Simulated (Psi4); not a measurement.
# wB97M-V/def2-TZVPP (core potential) run of I2 (iodine)

Aim: the vertical singlet–triplet gap of I2 (iodine) at wB97M-V/def2-TZVPP (core potential), from 2 runs. 

The calculation is run with Psi4 1.11.

1 further run of the same task is left out (set aside as unsound or not needed).

## (1) The molecule

I2 has 2 atoms, charge 0, and is taken as a singlet. SMILES: `II`. Geometry: relaxed at PBE0-D4/def2-TZVP.

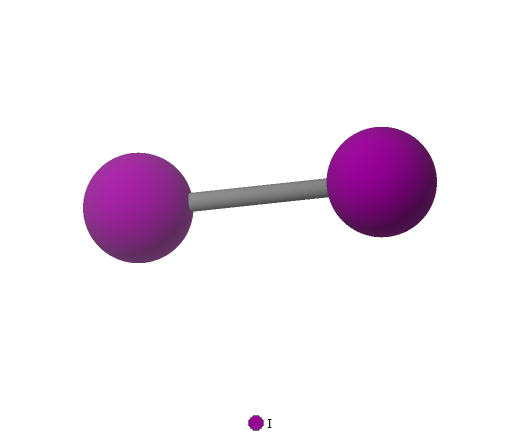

Viewed from a chosen angle; iodine purple.

## (2) The energy at wB97M-V/def2-TZVPP (core potential)

The input, calc.py:

```python
import psi4

psi4.set_memory(1600000000)
psi4.set_num_threads(1)
psi4.set_output_file('psi4.out', False)

mol = psi4.geometry("""
0 1
I      0.000000     0.000000     0.004660
I      0.000000     0.000000     2.660350
units angstrom
symmetry c1
""")

psi4.set_options({
    'puream': True,
    'e_convergence': 1e-09,
    'd_convergence': 1e-08,
    'scf_type': 'pk',
    'dft_radial_points': 99,
    'dft_spherical_points': 590,
})

E = psi4.energy("wb97m-v/def2-TZVPP", molecule=mol)
print('E =', round(E, 9))
for k, v in sorted(psi4.core.scalar_variables().items()):
    print(f'{k:45s} {v:18.10f}')
```

Run with:

```
$ python calc.py
```

psi4.out:

```text
Psi4 1.11 release

   => Loading Basis Set <=

    Name: DEF2-TZVPP
    Role: ORBITAL
    Keyword: BASIS

    !!!  WARNING: ECP capability is in beta. Please check occupations closely.  !!!

         ---------------------------------------------------------
                                   SCF
                              RKS Reference
                        1 Threads,   1525 MiB Core
         ---------------------------------------------------------

  ==> Geometry <==

    Molecular point group: c1
    Full point group: D_inf_h

    Geometry (in Angstrom), charge = 0, multiplicity = 1:

       Center              X                  Y                   Z               Mass
    ------------   -----------------  -----------------  -----------------  -----------------
         I            0.000000000000     0.000000000000    -1.327845000000   126.904471900000
         I            0.000000000000     0.000000000000     1.327845000000   126.904471900000

  Running in c1 symmetry.

  Rotational constants: A = ************  B =      0.03767  C =      0.03767 [cm^-1]
  Rotational constants: A = ************  B =   1129.31608  C =   1129.31608 [MHz]
  Nuclear repulsion =  124.538540518189222

  Charge       = 0
  Multiplicity = 1
  Electrons    = 50
  Nalpha       = 25
  Nbeta        = 25

  ==> Algorithm <==

  SCF Algorithm Type is PK.
  DIIS enabled.
  MOM disabled.
  Fractional occupation disabled.
  Guess Type is SAD.
  Energy threshold   = 1.00e-09
  Density threshold  = 1.00e-08
  Integral threshold = 1.00e-12

  ==> Primary Basis <==

  Basis Set: DEF2-TZVPP
    Blend: DEF2-TZVPP
    Number of shells: 32
    Number of basis functions: 100
    Number of Cartesian functions: 118
    Spherical Harmonics?: true
    Max angular momentum: 3

  Core potential: DEF2-TZVPP
    Number of shells: 8
    Number of ECP primitives: 58
    Number of ECP core electrons: 56
    Max angular momentum: 3

  ==> DFT Potential <==

   => LibXC <=

    Version 7.1.2

   => Composite Functional: WB97M-V <=

    wB97M-V Hyb-GGA Exchange-Correlation Functional

    Deriv               =              1
    GGA                 =           TRUE
    Meta                =           TRUE

    Exchange Hybrid     =           TRUE
    MP2 Hybrid          =          FALSE

   => Exchange-Correlation Functionals <=

    1.0000   wB97M-V exchange-correlation functional

   => Exact (HF) Exchange <=

    0.8500            HF,LR [omega = 0.3000]
    0.1500               HF

   => LibXC Density Thresholds  <==

    XC_HYB_MGGA_XC_WB97M_V:  1.00E-13

   => VV10 Non-Local Parameters <=

    VV10 B              =     6.0000E+00
    VV10 C              =     1.0000E-02

   => Molecular Quadrature <=

    Radial Scheme          =       TREUTLER
    Pruning Scheme         =           NONE
    Nuclear Scheme         =       TREUTLER

    Blocking Scheme        =         OCTREE
    BS radius alpha        =              1
    Pruning alpha          =              1
    Radial Points          =             99
    Spherical Points       =            590
    Total Points           =         103340
    Total Blocks           =            892
    Max Points             =            256
    Max Functions          =             95
    Weights Tolerance      =       1.00E-15

  ==> Integral Setup <==

  Using in-core PK algorithm.
   Calculation information:
      Number of atoms:                   2
      Number of AO shells:              32
      Number of primitives:             62
      Number of atomic orbitals:       118
      Number of basis functions:       100

      Integral cutoff                 1.00e-12
      Number of threads:                 1

  Performing in-core PK
  Using 38261325 doubles for integral storage.
  We computed 123114 shell quartets total.
  Whereas there are 139656 unique shell quartets.

  Computing range-separated integrals for PK
  We computed 123114 wK shell quartets total.
  Whereas there are 139656 wK unique shell quartets.

  ==> DiskJK: Disk-Based J/K Matrices <==

    J tasked:                  Yes
    K tasked:                  Yes
    wK tasked:                 Yes
    Omega:               3.000E-01
    Memory [MiB]:              762
    Schwarz Cutoff:          1E-12

  Cached 50.0% of DFT collocation blocks in 0.279 [GiB].

  Minimum eigenvalue in the overlap matrix is 4.4286861134E-03.
  Reciprocal condition number of the overlap matrix is 1.1130970937E-03.
    Using symmetric orthogonalization.

  ==> Pre-Iterations <==

  SCF Guess: Superposition of Atomic Densities via on-the-fly atomic UHF (no occupation information).

   -------------------------
    Irrep   Nso     Nmo
   -------------------------
     A        100     100
   -------------------------
    Total     100     100
   -------------------------

  ==> Iterations <==

                        Total Energy        Delta E     RMS |[F,P]|

   @RKS iter SAD:  -590.04004534057640   -5.90040e+02   0.00000e+00
   @RKS iter   1:  -595.13918868619271   -5.09914e+00   8.68017e-03 DIIS/ADIIS
   @RKS iter   2:  -595.31201278845879   -1.72824e-01   6.06666e-03 DIIS/ADIIS
   @RKS iter   3:  -595.39589509029372   -8.38823e-02   8.41084e-04 DIIS/ADIIS
   @RKS iter   4:  -595.39725784030497   -1.36275e-03   2.53914e-04 DIIS/ADIIS
   @RKS iter   5:  -595.39741523926511   -1.57399e-04   1.23866e-05 DIIS
   @RKS iter   6:  -595.39741713955993   -1.90029e-06   2.41602e-06 DIIS
   @RKS iter   7:  -595.39741719109395   -5.15340e-08   5.23625e-07 DIIS
   @RKS iter   8:  -595.39741719261508   -1.52113e-09   4.58258e-08 DIIS
   @RKS iter   9:  -595.39741719264737   -3.22871e-11   5.84666e-09 DIIS
  Energy and wave function converged.

  ==> Post-Iterations <==

   Electrons on quadrature grid:
      Ntotal   =   49.9999995472 ; deviation = -4.528e-07

    Orbital Energies [Eh]
    ---------------------

    Doubly Occupied:

       1A     -7.039530     2A     -7.039526     3A     -5.052079
       4A     -5.051950     5A     -5.036036     6A     -5.036036
       7A     -5.036023     8A     -5.036023     9A     -2.072835
      10A     -2.068090    11A     -2.066203    12A     -2.066203
      13A     -2.064688    14A     -2.064688    15A     -2.052133
      16A     -2.052130    17A     -2.052035    18A     -2.052032
      19A     -0.875328    20A     -0.777448    21A     -0.458770
      22A     -0.419440    23A     -0.419440    24A     -0.346417
      25A     -0.346417

    Virtual:

      26A     -0.060468    27A      0.177698    28A      0.178020
      29A      0.207060    30A      0.207060    31A      0.228871
      32A      0.228871    33A      0.247201    34A      0.247201
      35A      0.254848    36A      0.254850    37A      0.316914
      38A      0.331817    39A      0.331820    40A      0.395016
      41A      0.446338    42A      0.453727    43A      0.453727
      44A      0.739222    45A      0.843807    46A      0.843807
      47A      0.861347    48A      0.901135    49A      0.901137
      50A      0.955830    51A      0.955830    52A      0.967718
      53A      0.967718    54A      0.994863    55A      0.994866
      56A      1.083926    57A      1.083926    58A      1.087581
      59A      1.191045    60A      1.191045    61A      1.255805
      62A      1.286256    63A      1.286256    64A      1.422532
      65A      1.422547    66A      1.429192    67A      1.467320
      68A      1.467320    69A      1.468671    70A      1.468687
      71A      1.527109    72A      1.527109    73A      1.620593
      74A      1.704573    75A      3.077887    76A      3.077887
      77A      3.113228    78A      3.113235    79A      3.127016
      80A      3.149698    81A      3.149698    82A      3.156804
      83A      3.156804    84A      3.176205    85A      3.176212
      86A      3.297151    87A      3.297151    88A      3.522323
      89A      4.109832    90A      4.351861    91A     34.710286
      92A     34.710286    93A     34.748101    94A     34.748101
      95A     34.803554    96A     34.910594    97A     42.775315
      98A     43.022481    99A    118.125070   100A    118.189493

    Final Occupation by Irrep:
              A
    DOCC [    25 ]
    NA   [    25 ]
    NB   [    25 ]

  @RKS Final Energy:  -595.39741719264737

   => Energetics <=

    Nuclear Repulsion Energy =            124.5385405181892224
    One-Electron Energy =               -1283.9879560037552437
    Two-Electron Energy =                 595.3805952150412395
    DFT Exchange-Correlation Energy =     -31.5187100818011530
    Empirical Dispersion Energy =           0.0000000000000000
    VV10 Nonlocal Energy =                  0.1901131596786643
    Total Energy =                       -595.3974171926473673

Computation Completed

Properties will be evaluated at   0.000000,   0.000000,   0.000000 [a0]

Properties computed using the SCF density matrix

 Multipole Moments:

 ------------------------------------------------------------------------------------
     Multipole            Electronic (a.u.)      Nuclear  (a.u.)        Total (a.u.)
 ------------------------------------------------------------------------------------

 L = 1.  Multiply by 2.5417464519 to convert [e a0] to [Debye]
 Dipole X            :         -0.0000000            0.0000000           -0.0000000
 Dipole Y            :         -0.0000000            0.0000000           -0.0000000
 Dipole Z            :         -0.0000000           -0.0000000           -0.0000000
 Magnitude           :                                                    0.0000000

 ------------------------------------------------------------------------------------

	total time  =         27 seconds =       0.45 minutes
```

Standard output:

```text
E = -595.397417193
CURRENT ENERGY                                   -595.3974171926
CURRENT REFERENCE ENERGY                         -595.3974171926
DD SOLVATION ENERGY                                 0.0000000000
DFT FUNCTIONAL TOTAL ENERGY                      -595.3974171926
DFT TOTAL ENERGY                                 -595.3974171926
DFT VV10 ENERGY                                     0.1901131597
DFT XC ENERGY                                     -31.5187100818
GRID ELECTRONS ALPHA                               24.9999997736
GRID ELECTRONS BETA                                24.9999997736
GRID ELECTRONS TOTAL                               49.9999995472
NUCLEAR REPULSION ENERGY                          124.5385405182
ONE-ELECTRON ENERGY                             -1283.9879560038
PCM POLARIZATION ENERGY                             0.0000000000
PE ENERGY                                           0.0000000000
SCF ITERATION ENERGY                             -595.3974171926
SCF ITERATIONS                                      9.0000000000
SCF TOTAL ENERGY                                 -595.3974171926
TWO-ELECTRON ENERGY                               595.3805952150
XC GRID RADIAL POINTS                              99.0000000000
XC GRID SPHERICAL POINTS                          590.0000000000
XC GRID TOTAL POINTS                           103340.0000000000
```

Wall time 30 s (1 thread of Intel Xeon Platinum 8488C (Sapphire Rapids), shared host); peak memory 0.79 GiB.

(Part 1 of 2 ends here.)
